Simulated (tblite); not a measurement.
**Geometry relaxation, with input and output: C₃H₄BCl₂Si (part 2 of 2)**

The same run, continued: C₃H₄BCl₂Si, multiplicity 2; GFN2-xTB geometry optimisation, gas phase (tblite 0.8.0). It belongs to a series of runs on one base structure; here: H removed from Si.

Geometry of the input (Å):
```
C  2.7010  -0.4161  1.0121
C  1.7354  0.0262  0.3755
Si 0.3464  0.6686  -0.5724
C  -0.6793  -0.7536  -1.1501
B  -1.6238  -1.1615  0.0739
Cl -3.3692  -0.5637  0.0556
Cl -0.8198  -1.4534  1.7128
H  3.5343  -0.7740  1.5743
H  -0.4013  1.6027  0.2822
H  -0.1023  -1.6596  -1.3995
H  -1.3160  -0.3931  -1.9906
```

**Trajectory as extended XYZ, continued**
```
11
Properties=species:S:1:pos:R:3:forces:R:3 step=59 energy=-556.62475
C     2.7715   -0.2844    1.0567    0.0050   0.0310   0.0030
C     1.7592    0.0779    0.5048    0.0020   0.0000   0.0090
Si    0.3457    0.6198   -0.5139    0.0140  -0.0060  -0.0080
C    -0.7590   -0.8354   -1.1070   -0.0010  -0.0030   0.0010
B    -1.6727   -1.1053    0.1199    0.0070   0.0000   0.0050
Cl   -3.1150   -0.1637    0.3605   -0.0140  -0.0020   0.0090
Cl   -1.2123   -2.2094    1.3750    0.0100   0.0000  -0.0080
H     3.6342   -0.5898    1.5753   -0.0120  -0.0190   0.0040
H    -0.3373    1.8110   -0.0332    0.0040   0.0030  -0.0050
H    -0.1066   -1.6667   -1.3651   -0.0160  -0.0090  -0.0120
H    -1.3023   -0.5314   -1.9990    0.0020   0.0040   0.0020
11
Properties=species:S:1:pos:R:3:forces:R:3 step=65 energy=-556.62563
C     2.7704   -0.2675    1.0679    0.0020  -0.0320   0.0070
C     1.7611    0.0706    0.4963   -0.0040   0.0220   0.0140
Si    0.3531    0.6137   -0.5289    0.0070  -0.0040  -0.0060
C    -0.7658   -0.8357   -1.1112   -0.0060   0.0050  -0.0010
B    -1.6689   -1.1088    0.1233   -0.0010   0.0070  -0.0020
Cl   -3.1080   -0.1650    0.3810    0.0030  -0.0070   0.0070
Cl   -1.2039   -2.2239    1.3661    0.0130   0.0010  -0.0050
H     3.6203   -0.5820    1.6016    0.0090   0.0080   0.0050
H    -0.3114    1.8142   -0.0435   -0.0090  -0.0080  -0.0180
H    -0.1230   -1.6701   -1.3842   -0.0120   0.0020   0.0020
H    -1.3185   -0.5231   -1.9944   -0.0020   0.0050  -0.0020
11
Properties=species:S:1:pos:R:3:forces:R:3 step=71 energy=-556.62694
C     2.7651   -0.2662    1.0886   -0.0150   0.0100   0.0090
C     1.7663    0.0799    0.5031    0.0050  -0.0320   0.0010
Si    0.3720    0.5998   -0.5538   -0.0030  -0.0030   0.0160
C    -0.7795   -0.8316   -1.1190    0.0050  -0.0010  -0.0030
B    -1.6634   -1.1099    0.1282    0.0050  -0.0060   0.0030
Cl   -3.0956   -0.1687    0.4217    0.0080  -0.0010   0.0110
Cl   -1.1795   -2.2478    1.3440    0.0040   0.0120  -0.0010
H     3.6072   -0.5648    1.6438    0.0000  -0.0050  -0.0070
H    -0.2836    1.8106   -0.0824   -0.0180   0.0120  -0.0230
H    -0.1589   -1.6758   -1.4114    0.0100   0.0050  -0.0060
H    -1.3446   -0.5030   -1.9888    0.0000   0.0090   0.0010
11
Properties=species:S:1:pos:R:3:forces:R:3 step=77 energy=-556.62820
C     2.7524   -0.2562    1.1252    0.0460  -0.0210   0.0080
C     1.7634    0.0609    0.5086   -0.0680   0.0270  -0.0140
Si    0.3864    0.5814   -0.5696   -0.0140   0.0050  -0.0020
C    -0.7923   -0.8282   -1.1289   -0.0020  -0.0040   0.0000
B    -1.6516   -1.1151    0.1338    0.0130   0.0000  -0.0090
Cl   -3.0605   -0.1605    0.4850   -0.0070   0.0180   0.0000
Cl   -1.1565   -2.2829    1.3131    0.0180  -0.0200   0.0290
H     3.5941   -0.5408    1.6878   -0.0030  -0.0100   0.0110
H    -0.2652    1.8151   -0.1538    0.0080   0.0030  -0.0020
H    -0.1925   -1.6774   -1.4487    0.0040   0.0060  -0.0150
H    -1.3723   -0.4738   -1.9785    0.0060  -0.0050  -0.0050
11
Properties=species:S:1:pos:R:3:forces:R:3 step=82 energy=-556.62873
C     2.7528   -0.2645    1.1184   -0.0420   0.0080  -0.0170
C     1.7578    0.0651    0.5159    0.0250  -0.0070   0.0220
Si    0.3831    0.5853   -0.5648   -0.0130   0.0090   0.0020
C    -0.7899   -0.8275   -1.1285    0.0000   0.0000  -0.0030
B    -1.6486   -1.1159    0.1347    0.0070   0.0030  -0.0070
Cl   -3.0707   -0.1741    0.4736    0.0090   0.0080  -0.0030
Cl   -1.1421   -2.2644    1.3302    0.0130  -0.0050   0.0020
H     3.5910   -0.5568    1.6828   -0.0070  -0.0040  -0.0030
H    -0.2724    1.8198   -0.1568    0.0120  -0.0050  -0.0010
H    -0.1874   -1.6731   -1.4529    0.0060   0.0020   0.0050
H    -1.3681   -0.4714   -1.9788   -0.0110  -0.0090   0.0040
11
Properties=species:S:1:pos:R:3:forces:R:3 step=88 energy=-556.62938
C     2.7321   -0.2590    1.1447    0.0080  -0.0060   0.0210
C     1.7452    0.0550    0.5222   -0.0220   0.0120  -0.0220
Si    0.3904    0.5686   -0.5863    0.0110  -0.0010  -0.0110
C    -0.8040   -0.8280   -1.1429    0.0090   0.0000  -0.0050
B    -1.6297   -1.1214    0.1398    0.0070  -0.0050   0.0110
Cl   -3.0254   -0.1609    0.5285   -0.0080   0.0080   0.0080
Cl   -1.1032   -2.2897    1.3080    0.0040  -0.0020  -0.0020
H     3.5610   -0.5358    1.7298    0.0000  -0.0160  -0.0010
H    -0.2404    1.8221   -0.2035   -0.0160   0.0200   0.0040
H    -0.2185   -1.6739   -1.4949    0.0100  -0.0090   0.0020
H    -1.4021   -0.4545   -1.9715   -0.0040  -0.0020  -0.0040
11
Properties=species:S:1:pos:R:3:forces:R:3 step=94 energy=-556.63002
C     2.7192   -0.2702    1.1435   -0.0050  -0.0020  -0.0120
C     1.7353    0.0621    0.5252    0.0060   0.0040  -0.0120
Si    0.3821    0.5816   -0.5836   -0.0020   0.0080  -0.0020
C    -0.7965   -0.8286   -1.1439   -0.0030  -0.0030   0.0010
B    -1.6203   -1.1196    0.1417    0.0020   0.0070  -0.0070
Cl   -3.0253   -0.1645    0.5190    0.0100  -0.0080   0.0070
Cl   -1.0844   -2.2702    1.3226    0.0000  -0.0010  -0.0060
H     3.5526   -0.5640    1.7145   -0.0200  -0.0030   0.0060
H    -0.2574    1.8323   -0.1996    0.0010  -0.0150  -0.0050
H    -0.2002   -1.6706   -1.4907   -0.0140   0.0220   0.0140
H    -1.3996   -0.4658   -1.9748    0.0260  -0.0090   0.0150
11
Properties=species:S:1:pos:R:3:forces:R:3 step=100 energy=-556.63124
C     2.6644   -0.2792    1.1782    0.0190  -0.0080  -0.0210
C     1.7188    0.0705    0.5125   -0.0020  -0.0050   0.0060
Si    0.3952    0.5845   -0.6334   -0.0050   0.0160   0.0050
C    -0.8047   -0.8221   -1.1547    0.0090   0.0120   0.0030
B    -1.5778   -1.1237    0.1583   -0.0120  -0.0040   0.0100
Cl   -2.9632   -0.1693    0.5998    0.0050  -0.0040   0.0100
Cl   -1.0016   -2.2908    1.3045   -0.0050   0.0110  -0.0170
H     3.4721   -0.5855    1.7784   -0.0130   0.0020   0.0130
H    -0.2346    1.8479   -0.2765   -0.0020   0.0000  -0.0060
H    -0.2285   -1.6612   -1.5346    0.0290  -0.0300   0.0090
H    -1.4346   -0.4487   -1.9585   -0.0240   0.0090  -0.0130
11
Properties=species:S:1:pos:R:3:forces:R:3 step=106 energy=-556.63184
C     2.6525   -0.2859    1.1730    0.0000   0.0000   0.0010
C     1.7103    0.0766    0.5091   -0.0010   0.0020   0.0000
Si    0.3918    0.5957   -0.6407    0.0000   0.0000   0.0000
C    -0.8005   -0.8206   -1.1542    0.0020   0.0000   0.0000
B    -1.5687   -1.1226    0.1620    0.0000  -0.0010   0.0000
Cl   -2.9426   -0.1613    0.6229    0.0000  -0.0010   0.0020
Cl   -0.9917   -2.3016    1.2941   -0.0020   0.0010   0.0000
H     3.4474   -0.6002    1.7859    0.0000   0.0000  -0.0010
H    -0.2416    1.8594   -0.2921    0.0010   0.0000   0.0000
H    -0.2166   -1.6596   -1.5256    0.0000   0.0000  -0.0010
H    -1.4348   -0.4575   -1.9602    0.0010   0.0010   0.0000
```

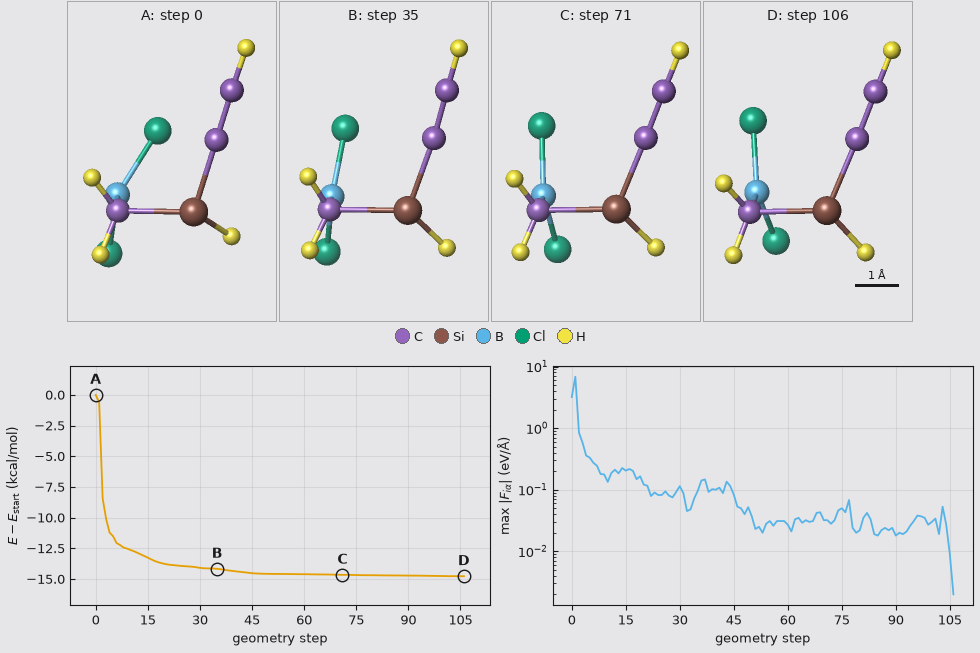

Frames of the relaxation (ball-and-stick view, seen at a tilt) above the curves, on which the letters mark them (steps are counted from 0).

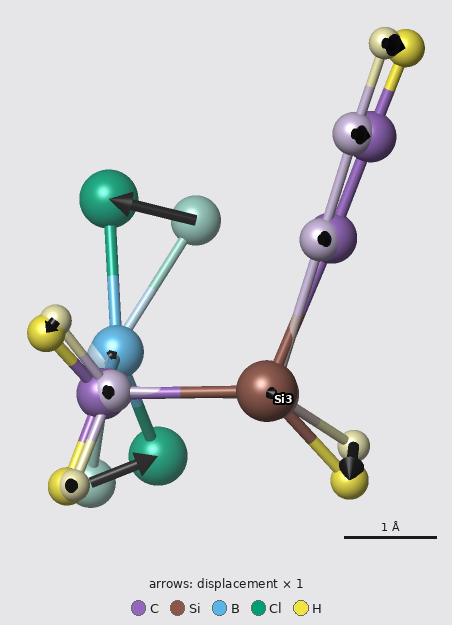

Start (faint) and end (solid) with the displacements as black arrows, at true length (ball-and-stick view, seen at a tilt). The two geometries are laid on each other by the best rigid fit. After 106 geometry steps the energy has fallen by 14.8 kcal/mol. Largest force component: 3.2 eV/Å at the start, 0.002 eV/Å at the end. Cl7 moves most after the best rigid fit: 0.98 Å. By element the largest moves are Cl 0.98 Å, H 0.63 Å, C 0.23 Å, B 0.10 Å, Si 0.10 Å. Among the contacts that change: B5–Cl7 1.849 → 1.733 Å, B5–Cl6 1.845 → 1.739 Å, Si3–C4 1.846 → 1.921 Å, C4–B5 1.599 → 1.554 Å. Among the angles that change: B5–C4–H10 105.8° → 113.9°, C2–Si3–H9 108.2° → 114.2°, C2–Si3–C4 108.6° → 114.0°. (Atoms are counted from 1 in the order of the input.)

**Key numbers**

| quantity | value |
| --- | --- |
| outcome | converged |
| total energy | −556.6318 eV |
| wall time | 0.66 s |
| peak memory | 0.18 GiB |

Hardware used: one thread of Arm Neoverse V2. The host was shared with other jobs.
